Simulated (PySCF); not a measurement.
**CH6BClSi: geometry relaxation**

The run: geometry relaxation of CH6BClSi, SMILES BC[SiH2]Cl. Method and program: PBE0-D3(BJ)/def2-SVP geometry optimisation, gas phase (PySCF 2.14.0).

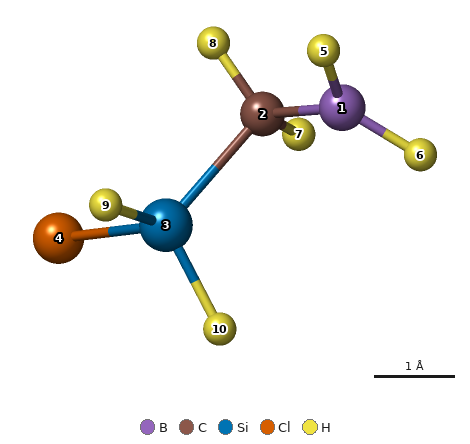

**Figure 1.** The structure as given in the input (ball-and-stick view, seen at a tilt; atoms are numbered from 1 in the order of the input). Bond lengths as drawn: B–C 1.54 Å, B–H 1.15 to 1.19 Å, Cl–Si 2.06 Å, C–H 1.10 Å, C–Si 1.90 Å and H–Si 1.43 to 1.48 Å.

The input:
```
{"job": {"xc": "PBE0", "basis": "def2-SVP", "d3": "d3bj", "grid": 1, "shake": 0.01, "kind": "geom"}, "charge": 0, "multiplicity": 1}
B     -1.525640    -0.444650     0.133010
C     -0.406890     0.605750     0.296110
Si     1.203660    -0.200500    -0.309550
Cl     2.739990     1.160060    -0.089720
H     -2.143840    -0.486370    -0.887240
H     -1.798310    -1.166180     0.987620
H     -0.230050     0.911900     1.333480
H     -0.523100     1.520720    -0.299760
H      1.158820    -0.552060    -1.697210
H      1.575800    -1.369580     0.512200
```

The first line tells a small driver script what to run in PySCF; the rest is the geometry in Å.

Machine: 1 CPU thread, shared host.

Run as:
```bash
OMP_NUM_THREADS=1 python <driver script> task.json out
```

What the program printed:
```
step   0  E = -815.64445895  max force = 0.026581
step   1  E = -815.64829428  max force = 0.006139
step   2  E = -815.64852158  max force = 0.001511
step   3  E = -815.64854321  max force = 0.000656
step   4  E = -815.64854939  max force = 0.000929
step   5  E = -815.64854964  max force = 0.000579
step   6  E = -815.64854894  max force = 0.000362
optimisation converged
```

Trajectory as extended XYZ (Å, eV, eV/Å), 7 frames, from step=0 to step=6:
```
10
Properties=species:S:1:pos:R:3:forces:R:3 step=0 energy=-22194.81623
B    -1.5256   -0.4446    0.1330    0.1898   1.3669  -0.7747
C    -0.4069    0.6058    0.2961    0.2130  -0.1969  -0.0767
Si    1.2037   -0.2005   -0.3095   -0.1114   0.5823   1.1570
Cl    2.7400    1.1601   -0.0897    0.1801   0.2160   0.0041
H    -2.1438   -0.4864   -0.8872   -0.1529  -0.1635  -0.3891
H    -1.7983   -1.1662    0.9876   -0.2599  -1.0850   1.1233
H    -0.2301    0.9119    1.3335    0.1819  -0.1564   0.2708
H    -0.5231    1.5207   -0.2998   -0.0406  -0.0237  -0.3165
H     1.1588   -0.5521   -1.6972   -0.1479  -0.3059  -1.1139
H     1.5758   -1.3696    0.5122   -0.0521  -0.2338   0.1158
10
Properties=species:S:1:pos:R:3:forces:R:3 step=1 energy=-22194.92059
B    -0.9295    0.3403    0.8357    0.0572  -0.3157   0.1043
C     0.2652    1.3044    0.9775    0.1105   0.2076   0.0714
Si    1.8849    0.4980    0.4499   -0.1613  -0.0123  -0.2490
Cl    3.4249    1.8777    0.6530   -0.0847  -0.0722   0.0152
H    -1.5351    0.2582   -0.2061   -0.0642   0.0289  -0.0314
H    -1.2290   -0.4178    1.7409    0.0119   0.1425  -0.1086
H     0.4530    1.6156    2.0196   -0.0117   0.0070  -0.0007
H     0.1816    2.1921    0.3260    0.0314  -0.0219   0.0230
H     1.8217    0.1043   -0.9920    0.0491   0.0260   0.1234
H     2.1912   -0.6925    1.2857    0.0617   0.0101   0.0524
10
Properties=species:S:1:pos:R:3:forces:R:3 step=2 energy=-22194.92678
B    -0.9214    0.3310    0.8371   -0.0155  -0.0354   0.0337
C     0.2675    1.3076    0.9793   -0.0110   0.0777   0.0348
Si    1.8756    0.4958    0.4397   -0.0303  -0.0383  -0.0529
Cl    3.4103    1.8749    0.6469    0.0023   0.0034  -0.0002
H    -1.5440    0.2583   -0.1982    0.0137  -0.0023  -0.0058
H    -1.2245   -0.4131    1.7442    0.0198   0.0166  -0.0238
H     0.4583    1.6182    2.0210   -0.0003  -0.0182  -0.0126
H     0.1839    2.1946    0.3286    0.0054  -0.0076  -0.0008
H     1.8244    0.0982   -0.9948    0.0017  -0.0042   0.0162
H     2.1989   -0.6851    1.2862    0.0143   0.0084   0.0114
10
Properties=species:S:1:pos:R:3:forces:R:3 step=3 energy=-22194.92737
B    -0.9178    0.3297    0.8434    0.0117   0.0175  -0.0337
C     0.2665    1.3128    0.9832   -0.0337   0.0320   0.0293
Si    1.8688    0.4950    0.4348    0.0049  -0.0286   0.0068
Cl    3.4055    1.8732    0.6305    0.0100   0.0143  -0.0094
H    -1.5349    0.2573   -0.1955   -0.0006  -0.0142   0.0085
H    -1.2150   -0.4185    1.7463    0.0051  -0.0062   0.0114
H     0.4621    1.6222    2.0237    0.0110  -0.0102  -0.0015
H     0.1809    2.1984    0.3314    0.0004  -0.0018  -0.0018
H     1.8126    0.0897   -0.9957   -0.0086  -0.0091  -0.0098
H     2.2001   -0.6794    1.2879   -0.0001   0.0063   0.0003
10
Properties=species:S:1:pos:R:3:forces:R:3 step=4 energy=-22194.92753
B    -0.9106    0.3289    0.8510    0.0263   0.0378  -0.0379
C     0.2655    1.3219    0.9900   -0.0478  -0.0184  -0.0164
Si    1.8594    0.4947    0.4276    0.0375  -0.0001   0.0448
Cl    3.3999    1.8730    0.5960    0.0033   0.0127  -0.0185
H    -1.5290    0.2457   -0.1865    0.0067   0.0019   0.0112
H    -1.1931   -0.4238    1.7527   -0.0136  -0.0313   0.0421
H     0.4704    1.6282    2.0291    0.0067  -0.0027   0.0065
H     0.1764    2.2060    0.3373    0.0044   0.0088  -0.0009
H     1.7881    0.0757   -0.9973   -0.0130  -0.0117  -0.0239
H     2.2019   -0.6700    1.2900   -0.0105   0.0031  -0.0070
10
Properties=species:S:1:pos:R:3:forces:R:3 step=5 energy=-22194.92754
B    -0.9065    0.3269    0.8575    0.0141   0.0298  -0.0248
C     0.2648    1.3247    0.9933   -0.0213  -0.0251  -0.0117
Si    1.8565    0.4952    0.4244    0.0297   0.0155   0.0266
Cl    3.3967    1.8767    0.5726   -0.0079   0.0024  -0.0174
H    -1.5239    0.2425   -0.1802   -0.0034  -0.0058   0.0090
H    -1.1850   -0.4284    1.7596   -0.0069  -0.0160   0.0242
H     0.4750    1.6315    2.0312    0.0044   0.0004   0.0065
H     0.1729    2.2077    0.3394    0.0038   0.0056   0.0021
H     1.7738    0.0683   -0.9983   -0.0079  -0.0089  -0.0111
H     2.2045   -0.6647    1.2905   -0.0046   0.0021  -0.0033
10
Properties=species:S:1:pos:R:3:forces:R:3 step=6 energy=-22194.92752
B    -0.9044    0.3251    0.8635   -0.0036   0.0020   0.0054
C     0.2647    1.3250    0.9950    0.0063  -0.0149  -0.0067
Si    1.8562    0.4964    0.4214    0.0075   0.0186  -0.0015
Cl    3.3935    1.8827    0.5529   -0.0123  -0.0036  -0.0126
H    -1.5246    0.2380   -0.1720   -0.0048  -0.0053   0.0038
H    -1.1794   -0.4308    1.7680    0.0023   0.0039   0.0005
H     0.4791    1.6333    2.0317   -0.0008  -0.0009   0.0016
H     0.1703    2.2071    0.3401    0.0036   0.0032   0.0035
H     1.7647    0.0639   -1.0000   -0.0023  -0.0059   0.0043
H     2.2089   -0.6603    1.2893    0.0041   0.0028   0.0018
```

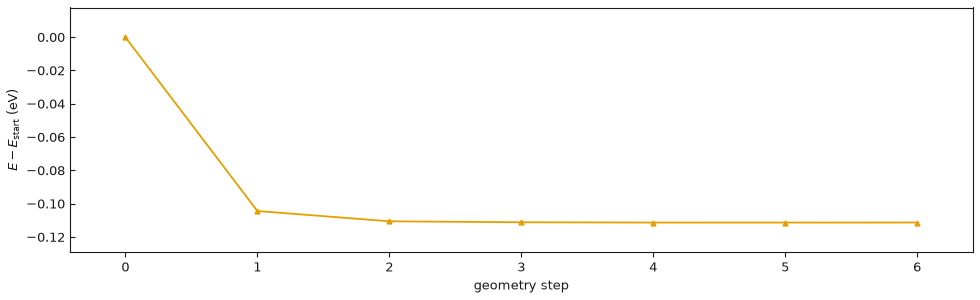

**Figure 2.** Progress of the relaxation, step by step (steps are counted from 0).

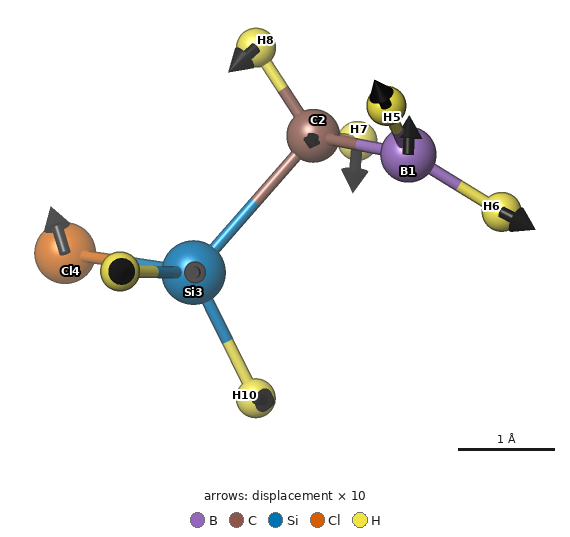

**Figure 3.** The starting structure with the displacements as black arrows, magnified 10 times (ball-and-stick view, seen at a tilt). The two geometries are laid on each other by the best rigid fit. Over 6 geometry steps the energy falls by 0.111 eV. The largest force component goes from 1.4 to 0.019 eV/Å. H7 moves most after the best rigid fit: 0.056 Å. By element the largest moves are H 0.056 Å, Cl 0.054 Å, B 0.041 Å, Si 0.027 Å, C 0.016 Å. Distances before and after: B1–H6 1.151 → 1.210 Å, Si3–H9 1.432 → 1.489 Å, C2–Si3 1.900 → 1.884 Å, B1–H5 1.194 → 1.210 Å. Among the angles that change: H7–C2–H8 107.3° → 110.6°, Si3–C2–H7 106.5° → 104.2°, B1–C2–Si3 107.0° → 109.2°. (Atoms are counted from 1 in the order of the input.)

Summary:

```json
{"quantity": "outcome", "value": "converged"}
{"quantity": "total energy", "value": "−815.648549 hartree"}
{"quantity": "dipole moment", "value": "0.83 D"}
{"quantity": "point group", "value": "C1"}
{"quantity": "wall time", "value": "21 s"}
{"quantity": "peak memory", "value": "0.39 GiB"}
```

Hardware used: one thread of Arm Neoverse V1. The machine was shared with other jobs.
